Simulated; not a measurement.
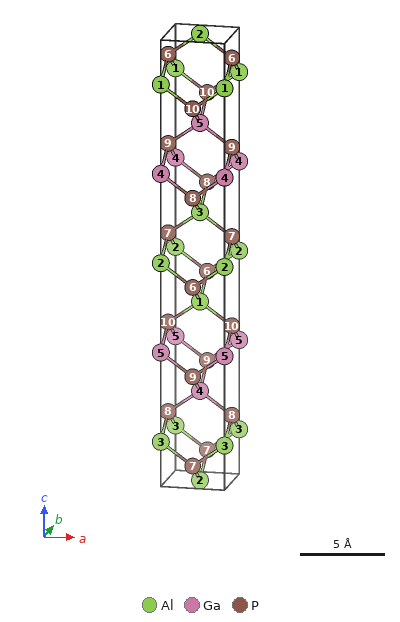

*The starting structure (ball-and-stick view of the cell 2 times as large as that of the calculation, set on its symmetry axes, seen slightly off an axis; atoms are numbered from 1 in the order of the input). An atom can appear more than once, as a periodic image.*

Near neighbours in the periodic cell (some may lie outside the picture): Al has 4 P at 2.38 Å; Ga has 4 P at 2.38 to 2.39 Å; P has 4 Al at 2.38 Å; P has 2 Al at 2.38 Å and 2 Ga at 2.39 Å; P has 4 Ga at 2.38 Å.

# Geometry relaxation, with input and output: Al$_{3}$Ga$_{2}$P$_{5}$ (part 1 of 2)

- system: Al$_{3}$Ga$_{2}$P$_{5}$ (10 atoms in the cell)
- method: DFT PBE, scalar-relativistic, plane waves, PAW, no spin polarisation

The structure was made by a generator, so it may or may not be a known phase. Figures and captions count atoms from 1; the log counts them from 0 in places.

Input:
```yaml
crystal:
  lattice:
    - [-1.9470742915, 1.9470742915, 13.7661303498]
    - [1.9470742915, -1.9470742915, 13.7661303498]
    - [1.9470742915, 1.9470742915, -13.7661303498]
  atoms:
    - { symbol: Al, position: [0.8999888321, 0.8999888321, 0.0] }
    - { symbol: Al, position: [0.5, 0.5, 0.0] }
    - { symbol: Al, position: [0.1000111679, 0.1000111679, 0.0] }
    - { symbol: Ga, position: [0.7000139021, 0.7000139021, 0.0] }
    - { symbol: Ga, position: [0.2999860979, 0.2999860979, 0.0] }
    - { symbol: P, position: [0.4499806213, 0.9499806213, 0.5] }
    - { symbol: P, position: [0.0500193787, 0.5500193787, 0.5] }
    - { symbol: P, position: [0.6498031207, 0.1498031207, 0.5] }
    - { symbol: P, position: [0.25, 0.75, 0.5] }
    - { symbol: P, position: [0.8501968793, 0.3501968793, 0.5] }
basis:
  ecutwfc: 420
kpoints:
  mp_grid: { grid: [10, 10, 10] }
hamiltonian:
  xc: pbe
scf:
  occupations: { method: fixed }
output:
  forces: true
  stress: true
  eigenvalues: true
relax:
  adjacent_minimum: "off"
  f_tol: 0.001
  max_steps: 60
  cell: { stress_tol: 0.01 }
```

Command:
```bash
dft run input.yaml --threads 4 --pin off --max-ram 8192MiB --backend cpu --events-out ev --progress --plain --runs-dir out
```

Output:
```
basis.fft_grid_basis auto: the FFT boxes are laid along the combinations [[1, 0, 1], [0, 1, 1], [0, 0, 1]] of the cell's own vectors, 3.894, 3.894 and 14.039 Å long. The dense box has 27×27×96 points. Along the cell's own vectors, as sized, it would have 96×96×96, 12.64 times as many. Of the 8 symmetry operations that the crystal satisfies within crystal.symmetry.tolerance (time reversal apart; of a slab, those that keep its plane) the dense box along the cell's own vectors carries 8, and the one as laid loses 6 of those. basis.fft_grid_basis: typed keeps the cell's own vectors: state it where this run's energies or levels are differenced outside the engine with another run's, or held beside a run that keeps those vectors.
Engine: dft, x86_64-unknown-linux-gnu
Pseudopotentials: kind: paw
Pseudopotential: Al, paw, valence charge 3, recommended cutoff 420 eV (normal), Al.paw
Pseudopotential: Ga, paw, valence charge 13, recommended cutoff 420 eV (normal), Ga.paw
Pseudopotential: P, paw, valence charge 5, recommended cutoff 420 eV (normal), P.paw
Functional definition: PBE
  parameter kappa = 0.804
  parameter beta = 0.06672455060314922
  exchange = pbe_x(kappa = kappa, mu = beta*pi^2/3)
  correlation = pbe_c(beta = beta)
Crystal: 10 atoms, lattice volume = 208.755 Å³
Basis set: ecut = 420 eV, 4139 PW (Γ), FFT grids on a1+a3, a2+a3, a3, exchange–correlation on 54×54×192 points (8 copies of the dense FFT grid, shifted against one another)
Bands: 40, of which v1, the nominal top of the filled ones, is band 30 counted from 1 (29 counted from 0)
Symmetry: 8 space group operations
Space group: I-4m2 (ITA 119), of the structure as read, at distance tolerance 5.9e-5 Å
k-points: 102 of 1000 (time reversal used)
Non-local potential: Al, projectors of the file, l = 0: 2, l = 1: 2, l = 2: 1
Non-local potential: Ga, projectors of the file, l = 0: 2, l = 1: 2, l = 2: 3, l = 3: 1
Non-local potential: P, projectors of the file, l = 0: 2, l = 1: 2, l = 2: 2
PAW form: soft (Blöchl's): semilocal exchange-correlation on the pseudo side does not see the compensation charge
PAW one-centre angular grid: Al, 110 points (default); XC on 64 Gauss nodes
PAW one-centre angular grid: Ga, 590 points (default); XC on 64 Gauss nodes
PAW one-centre angular grid: P, 110 points (default); XC on 64 Gauss nodes
Initial density: superposition of atomic densities (neutral atoms: chi_scale 0, normalization atom), corrected by the library's trained network
Initial wavefunctions: pseudopotential atomic-orbital guess
Functional: x = pbe(κ = 0.804, μ = 0.2195149727645171), c = pbe(β = 0.06672455060314922)
SCF iter   1: F=—  HF=-12962.440569 eV  |F-HF|=—  |Δ(HF+E_count)|=         —  Δρ=1.43e-3  dr2=7.78e-3  ethr=1.77e-3  ⟨swp⟩=6.3  Hψ=16756  notcnv=0  defer=789
preconditioner: auto → Resta (q_TF=auto, 2.216 Å⁻¹)  ε∞=3.9  [insulator: Δε(μ)=1.592 eV  Ē_g=11.697 eV  n_scr=32 (ndim 8)  ℏωp=19.9 eV  f_vac=0.000  ε∞_Penn≈3.9]
SCF iter   2: F=—  HF=-12962.438779 eV  |F-HF|=—  |Δ(HF+E_count)|=   1.79e-3  Δρ=6.76e-4  dr2=1.51e-3  ethr=1.30e-5  ⟨swp⟩=3.3  Hψ=7995  notcnv=0  defer=816
SCF iter   3: F=—  HF=-12962.438977 eV  |F-HF|=—  |Δ(HF+E_count)|=   1.98e-4  Δρ=2.35e-4  dr2=1.95e-4  ethr=2.52e-6  ⟨swp⟩=2.5  Hψ=6504  notcnv=0  defer=816
SCF iter   4: F=—  HF=-12962.439014 eV  |F-HF|=—  |Δ(HF+E_count)|=   3.68e-5  Δρ=1.07e-4  dr2=3.71e-5  ethr=3.25e-7  ⟨swp⟩=2.0  Hψ=6666  notcnv=0  defer=816
SCF iter   5: F=—  HF=-12962.439094 eV  |F-HF|=—  |Δ(HF+E_count)|=   7.97e-5  Δρ=3.47e-5  dr2=2.29e-6  ethr=6.18e-8  ⟨swp⟩=2.0  Hψ=6727  notcnv=0  defer=816
SCF iter   6: F=—  HF=-12962.439096 eV  |F-HF|=—  |Δ(HF+E_count)|=   2.34e-6  Δρ=1.27e-5  dr2=3.24e-7  ethr=3.81e-9  ⟨swp⟩=2.0  Hψ=6701  notcnv=0  defer=816
SCF iter   7: F=-12962.439096 eV  HF=-12962.439096 eV  |F-HF|=2.21e-8  |Δ(HF+E_count)|=   4.53e-7  Δρ=2.60e-6  dr2=2.38e-8  ethr=1.67e-10  ⟨swp⟩=16.4  Hψ=26900  notcnv=0
SCF 1 converged in 7 iterations: F = -12962.439096 eV  dr2 = 2.38e-8
  greatest PAW one-centre occupation: 0.994 electrons in one spin orbital (limit 2), on the Ga atom at site 4 (counted from 0), in its partial waves of l = 2
relax step   1: F+E_penalty+E_count = -12962.43909643 eV  Δ(F+E_penalty+E_count) = +0.000e0 eV  max|allowed force component| = 1.268e-3 eV/Å  Δτ_max = 0.0000 Å  P = +0.021 GPa  Ω = 208.755 Å³  (7 SCF iters, dr2 threshold 1.00e-7 eV, accepted)
Crystal: 10 atoms, lattice volume = 208.797 Å³
Basis set: ecut = 420 eV, 4137 PW (Γ), FFT grids on a1+a3, a2+a3, a3, exchange–correlation on 54×54×192 points (8 copies of the dense FFT grid, shifted against one another)
Initial density: handed on by an earlier stage of this run
Initial wavefunctions: those handed on with the density
iter 1 solved again at ethr=3.01e-9 eV; its pass at ethr=3.10e-3 eV (dr2=1.81e-6 eV) is discarded
SCF iter   1: F=—  HF=-12962.439134 eV  |F-HF|=—  |Δ(HF+E_count)|=         —  Δρ=3.21e-5  dr2=2.08e-6  ethr=3.01e-9  ⟨swp⟩=3.1  Hψ=16414  notcnv=0  defer=437
preconditioner: auto → Resta (q_TF=auto, 2.216 Å⁻¹)  ε∞=3.9  [insulator: Δε(μ)=1.600 eV  Ē_g=11.648 eV  n_scr=32 (ndim 8)  ℏωp=19.9 eV  f_vac=0.000  ε∞_Penn≈3.9]
SCF iter   2: F=—  HF=-12962.439098 eV  |F-HF|=—  |Δ(HF+E_count)|=   3.67e-5  Δρ=1.91e-5  dr2=7.45e-7  ethr=3.01e-9  ⟨swp⟩=2.4  Hψ=5612  notcnv=0  defer=437
SCF iter   3: F=—  HF=-12962.439098 eV  |F-HF|=—  |Δ(HF+E_count)|=   1.06e-7  Δρ=2.76e-6  dr2=2.64e-8  ethr=1.24e-9  ⟨swp⟩=2.8  Hψ=5874  notcnv=0  defer=437
SCF iter   4: F=—  HF=-12962.439098 eV  |F-HF|=—  |Δ(HF+E_count)|=   3.24e-9  Δρ=1.35e-6  dr2=3.72e-9  ethr=4.39e-11  ⟨swp⟩=2.1  Hψ=6713  notcnv=0  defer=437
SCF iter   5: F=-12962.439098 eV  HF=-12962.439098 eV  |F-HF|=6.62e-10  |Δ(HF+E_count)|=   1.23e-9  Δρ=4.92e-7  dr2=4.49e-10  ethr=4.17e-12  ⟨swp⟩=11.7  Hψ=25023  notcnv=0
SCF 2 converged in 5 iterations: F = -12962.439098 eV  dr2 = 4.49e-10
relax step   2: F+E_penalty+E_count = -12962.43909769 eV  Δ(F+E_penalty+E_count) = -1.263e-6 eV  max|allowed force component| = 3.383e-4 eV/Å  Δτ_max = 0.0002 Å  P = +0.004 GPa  Ω = 208.797 Å³  energy of the carried Pulay correction = -8.633e-6 eV  (5 SCF iters, dr2 threshold 2.50e-9 eV, accepted)
Crystal: 10 atoms, lattice volume = 208.806 Å³
iter 1 solved again at ethr=1.71e-10 eV; its pass at ethr=3.10e-3 eV (dr2=1.02e-7 eV) is discarded
SCF iter   1: F=—  HF=-12962.439133 eV  |F-HF|=—  |Δ(HF+E_count)|=         —  Δρ=8.14e-6  dr2=1.11e-7  ethr=1.71e-10  ⟨swp⟩=3.2  Hψ=16445  notcnv=0
preconditioner: auto → Resta (q_TF=auto, 2.216 Å⁻¹)  ε∞=3.9  [insulator: Δε(μ)=1.601 eV  Ē_g=11.648 eV  n_scr=32 (ndim 8)  ℏωp=19.9 eV  f_vac=0.000  ε∞_Penn≈3.9]
SCF iter   2: F=—  HF=-12962.439097 eV  |F-HF|=—  |Δ(HF+E_count)|=   3.67e-5  Δρ=4.57e-6  dr2=3.65e-8  ethr=1.71e-10  ⟨swp⟩=2.0  Hψ=5676  notcnv=0
SCF iter   3: F=—  HF=-12962.439097 eV  |F-HF|=—  |Δ(HF+E_count)|=   4.24e-9  Δρ=1.01e-6  dr2=2.80e-9  ethr=6.08e-11  ⟨swp⟩=3.0  Hψ=6862  notcnv=0
SCF iter   4: F=—  HF=-12962.439097 eV  |F-HF|=—  |Δ(HF+E_count)|=  6.91e-11  Δρ=4.49e-7  dr2=3.01e-10  ethr=4.67e-12  ⟨swp⟩=2.0  Hψ=6699  notcnv=0
SCF iter   5: F=-12962.439097 eV  HF=-12962.439097 eV  |F-HF|=5.82e-11  |Δ(HF+E_count)|=  8.91e-11  Δρ=2.01e-7  dr2=5.62e-11  ethr=1.00e-12  ⟨swp⟩=9.2  Hψ=21791  notcnv=0
SCF 3 converged in 5 iterations: F = -12962.439097 eV  dr2 = 5.62e-11
  greatest PAW one-centre occupation: 0.994 electrons in one spin orbital (limit 2), on the Ga atom at site 3 (counted from 0), in its partial waves of l = 2
relax step   3: F+E_penalty+E_count = -12962.43909652 eV  Δ(F+E_penalty+E_count) = +1.174e-6 eV  max|allowed force component| = 4.224e-5 eV/Å  Δτ_max = 0.0001 Å  P = +0.001 GPa  Ω = 208.806 Å³  energy of the carried Pulay correction = -1.055e-5 eV  (5 SCF iters, dr2 threshold 2.80e-10 eV, accepted)
Initial wavefunctions: pseudopotential atomic-orbital guess (no wavefunctions were taken with the density)
iter 1 solved again at ethr=1.19e-7 eV; its pass at ethr=3.10e-3 eV (dr2=7.13e-5 eV) is discarded
SCF iter   1: F=—  HF=-12962.439054 eV  |F-HF|=—  |Δ(HF+E_count)|=         —  Δρ=1.30e-6  dr2=2.37e-9  ethr=1.19e-7  ⟨swp⟩=4.5  Hψ=28835  notcnv=0  defer=816
eigensolver tolerance schedule: the retry pair's looser diagonalisation over-reported the residual by 30029.98 of it (diagonalisation noise at an unbounded share of the residual, at the tolerance the schedule requests for it); recorded, not acted on — ethr = c·dr2/N_el stays at c = 1.0e-1
preconditioner: auto → Resta (q_TF=auto, 2.216 Å⁻¹)  ε∞=3.9  [insulator: Δε(μ)=1.601 eV  Ē_g=11.694 eV  n_scr=32 (ndim 8)  ℏωp=19.9 eV  f_vac=0.000  ε∞_Penn≈3.9]
SCF iter   2: F=—  HF=-12962.439106 eV  |F-HF|=—  |Δ(HF+E_count)|=   5.20e-5  Δρ=4.96e-7  dr2=5.36e-10  ethr=3.95e-12  ⟨swp⟩=5.0  Hψ=10872  notcnv=0  defer=814
SCF iter   3: F=—  HF=-12962.439106 eV  |F-HF|=—  |Δ(HF+E_count)|=  2.55e-11  Δρ=3.14e-7  dr2=1.49e-10  ethr=1.00e-12  ⟨swp⟩=1.7  Hψ=4294  notcnv=0  defer=814
SCF iter   4: F=—  HF=-12962.439106 eV  |F-HF|=—  |Δ(HF+E_count)|=  8.37e-11  Δρ=1.39e-7  dr2=3.91e-11  ethr=1.00e-12  ⟨swp⟩=1.0  Hψ=3638  notcnv=0  defer=814
SCF iter   5: F=-12962.439106 eV  HF=-12962.439106 eV  |F-HF|=3.64e-12  |Δ(HF+E_count)|=  1.09e-11  Δρ=3.24e-8  dr2=1.73e-12  ethr=1.00e-12  ⟨swp⟩=17.7  Hψ=31711  notcnv=0
SCF 4 converged in 5 iterations: F = -12962.439106 eV  dr2 = 1.73e-12
relax step   4: F+E_penalty+E_count = -12962.43910643 eV  Δ(F+E_penalty+E_count) = -9.909e-6 eV  max|allowed force component| = 4.248e-5 eV/Å  Δτ_max = 0.0000 Å  P = +0.001 GPa  Ω = 208.806 Å³  stress off target by 9.17e-4 GPa  SCF on the basis re-selected at this cell (its energy is not comparable with the rows above)  (5 SCF iters)
```

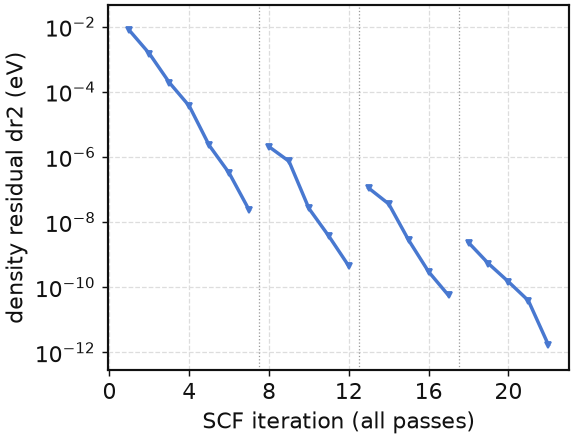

*Convergence of the self-consistent field: density residual dr2 against the SCF iteration. The dotted lines part the SCF passes of the relaxation: geometry steps, rejected trials and re-solves on a re-selected basis.*

The passes take 7, 5, 5 and 5 iterations.

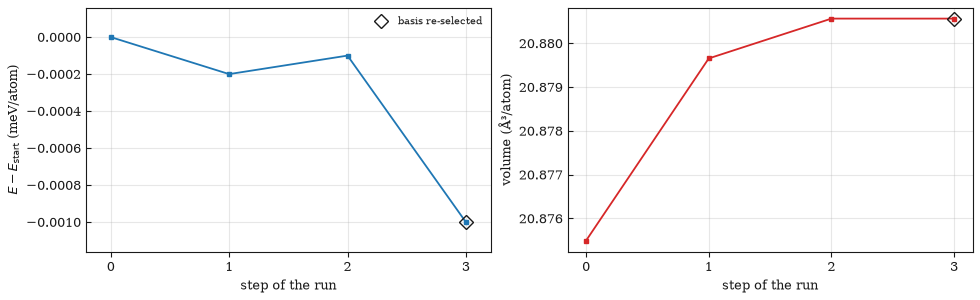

*Progress of the relaxation, step by step (the first geometry is step 0 here and step 1 in the log).*

Over 2 geometry steps the energy falls by next to nothing (0.0 meV per atom). Largest force component: 0.0013 eV/Å at the start, under 0.0001 eV/Å at the end. The pressure goes from 0.02 to 0.00 GPa. No atom moves by more than 0.005 Å relative to the cell. The space group stays I-4m2 (No. 119). A last SCF at the same geometry on a re-selected plane-wave basis shifts the energy by next to nothing (0.0 meV per atom).

Timing: the PBE cell relaxation behind this (10 atoms in its input) took 97 s of wall time on 4 threads of Intel Xeon Platinum 8375C (Ice Lake), with a peak memory of 1 GiB. The host was shared, so the time is rough. The program was a development build.
